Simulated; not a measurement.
Run report: AlNH$_{3}$F, molecular dynamics (part 4 of 4)

Continued. System: AlNH$_{3}$F. Method: RKS r2SCAN-D4/6-31G*. It belongs to a series of runs on one base structure; here: dynamics from the start.

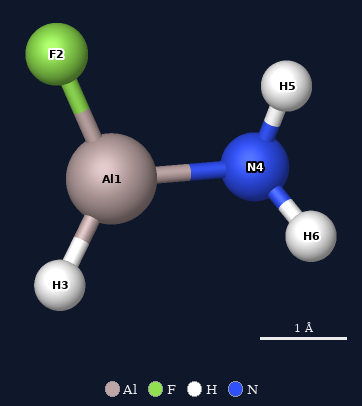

Figure 1. The geometry at step 182 of the log (ball-and-stick view, seen at a tilt; atoms are numbered from 1 in the order of the input).

Trajectory as extended XYZ, continued
```
6
Properties=species:S:1:pos:R:3:forces:R:3 step=110 time_fs=55.0 energy=-10851.51217 temperature=1873.3
Al   -0.0827   -0.1123   -0.0355   -1.5218   0.2488   0.3204
F     0.0030   -0.2668    1.5798   -0.5245   0.0880   1.2815
H     1.2005   -0.5202   -0.5031    2.7013  -0.4660  -1.5176
N    -1.5709    0.0831   -0.9321   -1.0574  -0.1650  -0.1414
H    -1.8607    0.5619   -1.7697    0.4358   0.1908  -0.2614
H    -2.3931   -0.4303   -0.6283   -0.0334   0.1034   0.3186
6
Properties=species:S:1:pos:R:3:forces:R:3 step=114 time_fs=57.0 energy=-10851.31054 temperature=1495.0
Al   -0.0741   -0.1218   -0.0340   -2.5614   0.5389   0.0160
F    -0.0028   -0.2567    1.5719   -0.4319   0.0396   1.7155
H     1.1879   -0.5203   -0.4925    3.3080  -0.6687  -1.7176
N    -1.5852    0.0886   -0.9234    1.4746  -0.2581   1.2622
H    -1.8398    0.6482   -1.6698   -0.2806   1.4131  -1.8569
H    -2.3231   -0.5289   -0.7517   -1.5087  -1.0648   0.5807
6
Properties=species:S:1:pos:R:3:forces:R:3 step=117 time_fs=58.5 energy=-10851.56978 temperature=1985.4
Al   -0.0698   -0.1284   -0.0328   -1.2065   0.1046  -0.8534
F    -0.0078   -0.2491    1.5681   -0.3325   0.0108   1.9085
H     1.2587   -0.5363   -0.5266    1.6800  -0.1926  -1.0528
N    -1.5939    0.0923   -0.9150    0.2533  -0.3356   0.4491
H    -1.8288    0.7431   -1.6352   -0.1070   0.2654  -0.4802
H    -2.3028   -0.6243   -0.8305   -0.2873   0.1475   0.0288
6
Properties=species:S:1:pos:R:3:forces:R:3 step=121 time_fs=60.5 energy=-10851.48192 temperature=1823.0
Al   -0.0655   -0.1373   -0.0324    0.6750  -0.4423  -1.9042
F    -0.0151   -0.2389    1.5665   -0.1908  -0.0127   1.9555
H     1.4024   -0.5622   -0.6043   -0.5411   0.3959  -0.0772
N    -1.6053    0.0965   -0.9031   -1.1760  -0.2648  -0.9303
H    -1.8168    0.8710   -1.5999    0.1248  -1.8052   1.1496
H    -2.2810   -0.7397   -0.9348    1.1081   2.1291  -0.1933
6
Properties=species:S:1:pos:R:3:forces:R:3 step=125 time_fs=62.5 energy=-10851.27897 temperature=1435.5
Al   -0.0603   -0.1467   -0.0346    1.3975  -0.6005  -2.3027
F    -0.0227   -0.2287    1.5689   -0.0681  -0.0154   1.7493
H     1.5294   -0.5743   -0.6863   -1.6026   0.5975   0.4783
N    -1.6194    0.0999   -0.8934   -0.6090  -0.2738  -0.7546
H    -1.8014    0.9358   -1.5264   -0.0524  -2.0263   0.9089
H    -2.2217   -0.7793   -1.0455    0.9346   2.3186  -0.0793
6
Properties=species:S:1:pos:R:3:forces:R:3 step=129 time_fs=64.5 energy=-10851.27864 temperature=1432.4
Al   -0.0532   -0.1569   -0.0401    1.4342  -0.5528  -2.1379
F    -0.0305   -0.2186    1.5748    0.0276  -0.0011   1.3107
H     1.5971   -0.5641   -0.7511   -1.9435   0.5859   0.7285
N    -1.6350    0.1025   -0.8853    1.3358  -0.5623   1.1942
H    -1.7887    0.9304   -1.4222   -0.4998   0.1262  -0.6825
H    -2.1299   -0.7366   -1.1607   -0.3544   0.4040  -0.4130
6
Properties=species:S:1:pos:R:3:forces:R:3 step=133 time_fs=66.5 energy=-10851.23937 temperature=1365.6
Al   -0.0440   -0.1680   -0.0486    1.1819  -0.4220  -1.6085
F    -0.0383   -0.2084    1.5833    0.1011   0.0170   0.7078
H     1.5915   -0.5318   -0.7884   -1.9008   0.4748   0.8004
N    -1.6470    0.1035   -0.8740    2.3672  -0.9134   2.7735
H    -1.7946    0.9306   -1.3424   -0.7063   2.1077  -1.5666
H    -2.0502   -0.6788   -1.2938   -1.0430  -1.2640  -1.1067
6
Properties=species:S:1:pos:R:3:forces:R:3 step=136 time_fs=68.0 energy=-10851.48123 temperature=1826.2
Al   -0.0360   -0.1767   -0.0565    0.8171  -0.2563  -1.0483
F    -0.0439   -0.2008    1.5907    0.1447   0.0195   0.2103
H     1.5397   -0.4954   -0.7966   -1.5977   0.3317   0.7286
N    -1.6520    0.1027   -0.8609    1.0821  -0.6850   0.7973
H    -1.8157    0.9758   -1.3182   -0.2780   0.5386  -0.4463
H    -2.0138   -0.6606   -1.4179   -0.1682   0.0516  -0.2416
6
Properties=species:S:1:pos:R:3:forces:R:3 step=140 time_fs=70.0 energy=-10851.52170 temperature=1909.2
Al   -0.0245   -0.1886   -0.0683   -0.2521   0.1187   0.0029
F    -0.0512   -0.1906    1.6008    0.1966  -0.0043  -0.4330
H     1.4203   -0.4366   -0.7844   -0.5326   0.0302   0.3002
N    -1.6565    0.1002   -0.8424   -0.4578  -0.1148  -2.3103
H    -1.8512    1.0469   -1.2969    0.3340  -1.6293   0.8665
H    -1.9683   -0.6296   -1.5848    0.7119   1.5995   1.5737
6
Properties=species:S:1:pos:R:3:forces:R:3 step=144 time_fs=72.0 energy=-10851.36622 temperature=1611.8
Al   -0.0134   -0.2003   -0.0800   -2.4906   0.6457   1.6116
F    -0.0582   -0.1803    1.6101    0.2653  -0.0565  -0.9806
H     1.2840   -0.3770   -0.7628    1.6284  -0.3726  -0.7513
N    -1.6619    0.0972   -0.8297   -0.5019   0.0072  -3.0975
H    -1.8755    1.0626   -1.2458    0.4370  -1.5643   1.0726
H    -1.8984   -0.5429   -1.6957    0.6618   1.3405   2.1453
6
Properties=species:S:1:pos:R:3:forces:R:3 step=148 time_fs=74.0 energy=-10851.24778 temperature=1386.0
Al   -0.0059   -0.2111   -0.0895   -4.3779   0.9868   3.0233
F    -0.0645   -0.1702    1.6174    0.3534  -0.1209  -1.3881
H     1.2091   -0.3311   -0.7699    3.3188  -0.5737  -1.6877
N    -1.6684    0.0940   -0.8250    0.6283  -0.8615  -1.3663
H    -1.8850    1.0252   -1.1558   -0.0892   0.6656   0.5699
H    -1.8044   -0.4084   -1.7299    0.1667  -0.0963   0.8490
6
Properties=species:S:1:pos:R:3:forces:R:3 step=152 time_fs=76.0 energy=-10851.32780 temperature=1544.5
Al   -0.0042   -0.2206   -0.0948   -3.1503   0.9500   2.6504
F    -0.0702   -0.1604    1.6219    0.4294  -0.1799  -1.6336
H     1.2507   -0.3059   -0.8359    1.9368  -0.4318  -0.9495
N    -1.6732    0.0885   -0.8237    1.5599  -1.3679   1.1838
H    -1.8984    1.0126   -1.0429   -0.6496   2.3325   0.4006
H    -1.7033   -0.2773   -1.7367   -0.1261  -1.3030  -1.6517
6
Properties=species:S:1:pos:R:3:forces:R:3 step=155 time_fs=77.5 energy=-10851.53151 temperature=1933.5
Al   -0.0061   -0.2267   -0.0963   -1.4236   0.8762   1.8220
F    -0.0739   -0.1532    1.6232    0.4660  -0.2162  -1.7133
H     1.3340   -0.2982   -0.9110    0.2063  -0.3157   0.0609
N    -1.6743    0.0821   -0.8213    1.1905  -0.0702   0.4137
H    -1.9226    1.0546   -0.9477   -0.2827   0.4509   0.6205
H    -1.6299   -0.2072   -1.7743   -0.1566  -0.7250  -1.2038
6
Properties=species:S:1:pos:R:3:forces:R:3 step=159 time_fs=79.5 energy=-10851.36336 temperature=1615.6
Al   -0.0101   -0.2339   -0.0960    0.0659   0.8060   1.0698
F    -0.0780   -0.1440    1.6218    0.4894  -0.2513  -1.6983
H     1.4489   -0.2984   -1.0072   -1.1957  -0.2348   0.9131
N    -1.6729    0.0737   -0.8178    0.7673   1.4668  -1.7385
H    -1.9618    1.1171   -0.8020    0.4292  -2.1625   0.1527
H    -1.5389   -0.1340   -1.8540   -0.5560   0.3757   1.3013
6
Properties=species:S:1:pos:R:3:forces:R:3 step=163 time_fs=81.5 energy=-10851.10888 temperature=1130.1
Al   -0.0142   -0.2400   -0.0942    0.6651   0.6985   0.6988
F    -0.0811   -0.1353    1.6170    0.4932  -0.2643  -1.5642
H     1.5207   -0.3077   -1.0702   -1.7155  -0.1906   1.2365
N    -1.6692    0.0690   -0.8185    0.9364   1.5883  -1.9822
H    -1.9864    1.1041   -0.6510    0.5645  -2.4632  -0.5429
H    -1.4690   -0.0492   -1.8897   -0.9437   0.6313   2.1540
6
Properties=species:S:1:pos:R:3:forces:R:3 step=167 time_fs=83.5 energy=-10851.26520 temperature=1429.6
Al   -0.0174   -0.2450   -0.0914    0.8162   0.5115   0.4552
F    -0.0832   -0.1272    1.6091    0.4764  -0.2540  -1.3254
H     1.5281   -0.3244   -1.0866   -1.7976  -0.1543   1.2882
N    -1.6629    0.0684   -0.8244    1.5142   0.0976  -0.7502
H    -1.9917    1.0030   -0.5186   -0.0849  -0.6895  -0.5525
H    -1.4339    0.0587   -1.8491   -0.9243   0.4887   0.8848
6
Properties=species:S:1:pos:R:3:forces:R:3 step=170 time_fs=85.0 energy=-10851.36794 temperature=1632.4
Al   -0.0191   -0.2483   -0.0888    0.7639   0.3532   0.2830
F    -0.0842   -0.1214    1.6013    0.4408  -0.2384  -1.0829
H     1.4889   -0.3408   -1.0667   -1.6323  -0.1331   1.1910
N    -1.6555    0.0683   -0.8304    1.8999  -1.7224   0.7713
H    -1.9967    0.9061   -0.4324   -0.9487   1.1888   0.1648
H    -1.4305    0.1526   -1.7948   -0.5237   0.5518  -1.3272
6
Properties=species:S:1:pos:R:3:forces:R:3 step=174 time_fs=87.0 energy=-10851.62295 temperature=2127.0
Al   -0.0203   -0.2523   -0.0850    0.3196   0.2485   0.1838
F    -0.0847   -0.1141    1.5891    0.3678  -0.2225  -0.6664
H     1.3841   -0.3673   -1.0016   -0.9015  -0.1508   0.7530
N    -1.6412    0.0641   -0.8363    1.5256  -1.4443   1.4420
H    -2.0347    0.8133   -0.3119   -0.9348   0.8070   0.0968
H    -1.4429    0.2981   -1.7685   -0.3767   0.7620  -1.8092
6
Properties=species:S:1:pos:R:3:forces:R:3 step=178 time_fs=89.0 energy=-10851.71742 temperature=2309.0
Al   -0.0213   -0.2558   -0.0809   -1.0180   0.3799   0.6688
F    -0.0844   -0.1072    1.5755    0.2909  -0.2096  -0.1447
H     1.2478   -0.4000   -0.9097    0.8508  -0.3210  -0.3426
N    -1.6228    0.0566   -0.8388    0.3264   1.4776  -0.0738
H    -2.1046    0.7474   -0.1925    0.2688  -0.9606  -1.3991
H    -1.4715    0.4678   -1.7989   -0.7189  -0.3664   1.2914
6
Properties=species:S:1:pos:R:3:forces:R:3 step=182 time_fs=91.0 energy=-10851.34334 temperature=1599.5
Al   -0.0237   -0.2589   -0.0758   -2.7633   0.6891   1.4570
F    -0.0836   -0.1008    1.5616    0.2209  -0.1776   0.4610
H     1.1459   -0.4457   -0.8321    3.0321  -0.6846  -1.7258
N    -1.6035    0.0528   -0.8413   -0.8230   2.9383  -0.7688
H    -2.1666    0.6496   -0.1231    0.8405  -1.2582  -1.9109
H    -1.5258    0.6239   -1.7869   -0.5072  -1.5070   2.4876
6
Properties=species:S:1:pos:R:3:forces:R:3 step=186 time_fs=93.0 energy=-10851.55676 temperature=2009.4
Al   -0.0299   -0.2609   -0.0688   -2.0579   0.6108   0.6062
F    -0.0823   -0.0947    1.5487    0.1603  -0.1233   1.1228
H     1.1516   -0.5167   -0.8150    2.6742  -0.7116  -1.4802
N    -1.5863    0.0567   -0.8458   -1.0141   2.3280  -0.7464
H    -2.1996    0.5064   -0.1225    0.3038  -0.5745  -0.9476
H    -1.5988    0.7256   -1.6861   -0.0663  -1.5293   1.4452
6
Properties=species:S:1:pos:R:3:forces:R:3 step=189 time_fs=94.5 energy=-10851.78974 temperature=2458.0
Al   -0.0364   -0.2619   -0.0630   -0.1299   0.1484  -0.9071
F    -0.0811   -0.0903    1.5404    0.1292  -0.0823   1.6078
H     1.2233   -0.5875   -0.8397    0.9291  -0.3163  -0.4003
N    -1.5751    0.0638   -0.8504   -0.2707   0.4643  -0.2079
H    -2.2162    0.3829   -0.1473   -0.7660  -0.0201   0.5253
H    -1.6565    0.7651   -1.5730    0.1084  -0.1940  -0.6178
6
Properties=species:S:1:pos:R:3:forces:R:3 step=193 time_fs=96.5 energy=-10851.62606 temperature=2154.1
Al   -0.0451   -0.2631   -0.0564    1.8609  -0.4330  -2.3491
F    -0.0792   -0.0846    1.5323    0.1251  -0.0460   2.1334
H     1.3453   -0.6908   -0.8833   -0.8697   0.2432   0.6433
N    -1.5607    0.0739   -0.8568   -0.2375  -1.1376   0.9408
H    -2.2642    0.2156   -0.1623   -0.8348  -0.2223   0.8345
H    -1.7311    0.8191   -1.4487   -0.0441   1.5957  -2.2028
6
Properties=species:S:1:pos:R:3:forces:R:3 step=197 time_fs=98.5 energy=-10851.40804 temperature=1732.9
Al   -0.0513   -0.2649   -0.0530    2.7816  -0.7367  -2.7799
F    -0.0772   -0.0790    1.5285    0.1624  -0.0313   2.3970
H     1.4373   -0.7856   -0.9044   -1.6277   0.5724   1.0176
N    -1.5477    0.0819   -0.8611   -2.8721   0.8776   0.5253
H    -2.3374    0.0410   -0.1523    1.0596  -0.1090  -0.9220
H    -1.8046    0.9193   -1.3956    0.4962  -0.5730  -0.2380
6
Properties=species:S:1:pos:R:3:forces:R:3 step=201 time_fs=100.5 energy=-10851.11208 temperature=1169.6
Al   -0.0536   -0.2678   -0.0536    2.9676  -0.8374  -2.6151
F    -0.0747   -0.0734    1.5294    0.2029  -0.0342   2.3084
H     1.4688   -0.8592   -0.8875   -1.8147   0.7252   1.0503
N    -1.5422    0.0920   -0.8638   -4.1782   1.6348   0.0970
H    -2.3740   -0.1358   -0.1740    1.9080   0.6574  -1.7025
H    -1.8598    1.0008   -1.3556    0.9143  -2.1458   0.8619
6
Properties=species:S:1:pos:R:3:forces:R:3 step=205 time_fs=102.5 energy=-10851.31724 temperature=1564.3
Al   -0.0517   -0.2718   -0.0579    2.5487  -0.7405  -2.1289
F    -0.0719   -0.0679    1.5350    0.2235  -0.0527   1.8921
H     1.4318   -0.9054   -0.8309   -1.6257   0.7277   0.8785
N    -1.5477    0.1061   -0.8662   -2.8284   0.4090   0.1215
H    -2.3421   -0.2888   -0.2573    1.1845   1.0327  -1.2419
H    -1.8825    1.0071   -1.2868    0.4974  -1.3762   0.4787
6
Properties=species:S:1:pos:R:3:forces:R:3 step=208 time_fs=104.0 energy=-10851.52017 temperature=1955.3
Al   -0.0479   -0.2755   -0.0632    1.7989  -0.4622  -1.5030
F    -0.0695   -0.0638    1.5418    0.2314  -0.0699   1.4308
H     1.3631   -0.9220   -0.7661   -1.1380   0.5604   0.5706
N    -1.5570    0.1176   -0.8678   -0.0828  -1.4592   0.2976
H    -2.2877   -0.3794   -0.3516   -0.3077   0.5175  -0.2991
H    -1.8868    0.9773   -1.2228   -0.5019   0.9134  -0.4969
6
Properties=species:S:1:pos:R:3:forces:R:3 step=212 time_fs=106.0 energy=-10851.48176 temperature=1889.9
Al   -0.0407   -0.2809   -0.0719   -0.0551   0.3856  -0.1150
F    -0.0658   -0.0585    1.5533    0.2547  -0.0826   0.7393
H     1.2379   -0.9276   -0.6631    0.3438  -0.1323  -0.2314
N    -1.5690    0.1292   -0.8692    2.5690  -2.0729   0.0912
H    -2.2306   -0.4875   -0.4851   -1.7904  -0.4989   0.3712
H    -1.9128    0.9745   -1.1555   -1.3220   2.4012  -0.8554
6
Properties=species:S:1:pos:R:3:forces:R:3 step=216 time_fs=108.0 energy=-10851.32615 temperature=1590.3
Al   -0.0337   -0.2857   -0.0807   -2.5865   1.6941   1.5757
F    -0.0617   -0.0534    1.5663    0.2937  -0.0712   0.0810
H     1.1284   -0.9402   -0.5698    2.4931  -1.3549  -1.2485
N    -1.5751    0.1358   -0.8704    0.3738  -0.1691  -0.3205
H    -2.2322   -0.6062   -0.6097   -0.5108   0.8276  -0.3727
H    -1.9818    1.0459   -1.1155   -0.0633  -0.9265   0.2850
6
Properties=species:S:1:pos:R:3:forces:R:3 step=220 time_fs=110.0 energy=-10851.12461 temperature=1210.4
Al   -0.0302   -0.2882   -0.0875   -3.0997   1.9337   2.2224
F    -0.0569   -0.0484    1.5795    0.3226  -0.0401  -0.4865
H     1.1077   -1.0016   -0.5210    2.6319  -1.5867  -1.3217
N    -1.5801    0.1415   -0.8724   -1.4897  -0.0503  -0.4718
H    -2.2540   -0.6936   -0.7463    0.8205   2.2334  -0.5200
H    -2.0551    1.0890   -1.0677    0.8144  -2.4899   0.5777
6
Properties=species:S:1:pos:R:3:forces:R:3 step=223 time_fs=111.5 energy=-10851.36725 temperature=1675.6
Al   -0.0304   -0.2883   -0.0905   -1.8072   0.9981   1.9592
F    -0.0529   -0.0447    1.5888    0.3332  -0.0155  -0.8446
H     1.1571   -1.0862   -0.5172    1.0805  -0.6562  -0.7473
N    -1.5861    0.1456   -0.8748   -1.3926  -0.6960  -0.4659
H    -2.2532   -0.7071   -0.8615    1.0396   2.1950  -0.2706
H    -2.0921    1.0634   -1.0180    0.7465  -1.8255   0.3693
6
Properties=species:S:1:pos:R:3:forces:R:3 step=227 time_fs=113.5 energy=-10851.52778 temperature=1988.0
Al   -0.0327   -0.2874   -0.0921   -0.3068  -0.2561   1.5868
F    -0.0469   -0.0398    1.5997    0.3353   0.0126  -1.2291
H     1.2539   -1.2173   -0.5354   -0.7376   0.6046  -0.1062
N    -1.5969    0.1491   -0.8790    0.9905  -2.0948  -0.1761
H    -2.2202   -0.6575   -1.0239    0.2842   0.5401  -0.1612
H    -2.1213    0.9790   -0.9406   -0.5656   1.1936   0.0857
6
Properties=species:S:1:pos:R:3:forces:R:3 step=231 time_fs=115.5 energy=-10851.32508 temperature=1608.2
Al   -0.0356   -0.2867   -0.0915    0.2485  -0.9161   1.4460
F    -0.0403   -0.0348    1.6081    0.3184   0.0437  -1.4919
H     1.3258   -1.3274   -0.5587   -1.5234   1.2396   0.1787
N    -1.6051    0.1473   -0.8836    2.5507  -1.1318   0.2467
H    -2.1776   -0.5888   -1.1954   -0.6669  -1.3166  -0.7676
H    -2.1698    0.9339   -0.8574   -0.9275   2.0813   0.3881
6
Properties=species:S:1:pos:R:3:forces:R:3 step=235 time_fs=117.5 energy=-10851.32892 temperature=1614.4
Al   -0.0382   -0.2874   -0.0887    0.3416  -1.2070   1.3664
F    -0.0330   -0.0298    1.6136    0.2745   0.0739  -1.6202
H     1.3412   -1.3913   -0.5758   -1.7114   1.4557   0.2741
N    -1.6074    0.1426   -0.8878   -0.3602   0.3421  -0.1112
H    -2.1528   -0.5583   -1.3921    0.4385   0.1194  -0.1124
H    -2.2456    0.9554   -0.7613    1.0170  -0.7842   0.2033
6
Properties=species:S:1:pos:R:3:forces:R:3 step=239 time_fs=119.5 energy=-10851.29383 temperature=1554.9
Al   -0.0404   -0.2897   -0.0841    0.1549  -1.2437   1.2202
F    -0.0252   -0.0246    1.6157    0.2076   0.0983  -1.6193
H     1.2920   -1.4003   -0.5827   -1.5612   1.4106   0.2630
N    -1.6103    0.1383   -0.8924   -1.8369   0.0643  -0.9510
H    -2.1125   -0.5239   -1.5904    1.3301   1.6643   1.4712
H    -2.2871    0.9531   -0.6584    1.7055  -1.9938  -0.3839
6
Properties=species:S:1:pos:R:3:forces:R:3 step=242 time_fs=121.0 energy=-10851.51008 temperature=1973.8
Al   -0.0418   -0.2926   -0.0794   -0.2527  -1.0447   1.0857
F    -0.0190   -0.0206    1.6152    0.1504   0.1149  -1.5384
H     1.2158   -1.3718   -0.5813   -1.1818   1.1557   0.1605
N    -1.6155    0.1353   -0.8974   -0.9771  -0.5119  -1.1617
H    -2.0513   -0.4604   -1.7065    1.1582   1.7777   2.0148
H    -2.2777    0.9049   -0.5893    1.1030  -1.4918  -0.5610
6
Properties=species:S:1:pos:R:3:forces:R:3 step=246 time_fs=123.0 energy=-10851.83410 temperature=2599.8
Al   -0.0442   -0.2977   -0.0718   -1.3943  -0.2165   1.0764
F    -0.0105   -0.0150    1.6118    0.0775   0.1309  -1.3315
H     1.0780   -1.2977   -0.5754   -0.0354   0.2475  -0.2520
N    -1.6239    0.1297   -0.9068    2.1759  -1.7363  -0.7850
H    -1.9343   -0.3193   -1.7973    0.2052   0.9305   1.1636
H    -2.2357    0.7983   -0.5130   -1.0289   0.6439   0.1286
6
Properties=species:S:1:pos:R:3:forces:R:3 step=250 time_fs=125.0 energy=-10851.67287 temperature=2301.1
Al   -0.0487   -0.3030   -0.0626   -3.1447   1.3141   1.4597
F    -0.0019   -0.0091    1.6057    0.0233   0.1291  -1.0190
H     0.9412   -1.2166   -0.5806    1.8445  -1.3778  -1.1081
N    -1.6267    0.1197   -0.9178    3.6947  -1.2984   1.4793
H    -1.8094   -0.1428   -1.8493   -0.7101   0.0833  -1.1128
H    -2.2287    0.7111   -0.4328   -1.7077   1.1497   0.3009
```

The run was set up as follows.

Input file
```yaml
crystal:
  periodic: [false, false, false]
  atoms:
    - { symbol: Al, position_ang: [-0.047341, 0.008616, -0.033811] }
    - { symbol: F, position_ang: [-0.042948, -0.419567, 1.566342] }
    - { symbol: H, position_ang: [1.30262, 0.410779, -0.747166] }
    - { symbol: "N", position_ang: [-1.589467, -5.0e-05, -0.900584] }
    - { symbol: H, position_ang: [-2.489203, -0.246157, -0.50715] }
    - { symbol: H, position_ang: [-1.688761, 0.246379, -1.877632] }
basis:
  gaussian: { orbitals: "6-31G*" }
hamiltonian:
  xc: r2scan
  dispersion: d4
md:
  timestep: 0.5
  n_steps: 250
  ensemble: nvt_nose_hoover
  temperature: 3000.0
  initial_velocities: maxwell_boltzmann
  seed: 590160
  nose_hoover: { tau: 300.0, chain_length: 5 }
```

Launched with:
```bash
dft run input.yaml --threads 1 --pin off --max-ram 2048MiB --backend cpu --events-out ev --progress --plain --runs-dir out
```

Summary

- outcome: finished
- mean temperature over the second half: 1744 K
- trajectory: 250 steps, 125 fs
- ensemble: nvt_nose_hoover
- temperature in the input: 3000.0 K
- time step: 0.5 fs
- potential energy (last step): −10851.6729 eV
- mean-field energy (last step): −10851.6567 eV
- largest force (length of the vector) (last step): 4.186 eV/Å
- hardware: 1 thread of Arm Neoverse V2, 24 GiB of memory available, shared host
- wall time: 8.8 min
- peak memory: 0.11 GiB

So short a trajectory is not equilibrated. The mean temperature stays far from the 3000 K of the thermostat over the second half: the run isn't equilibrated.
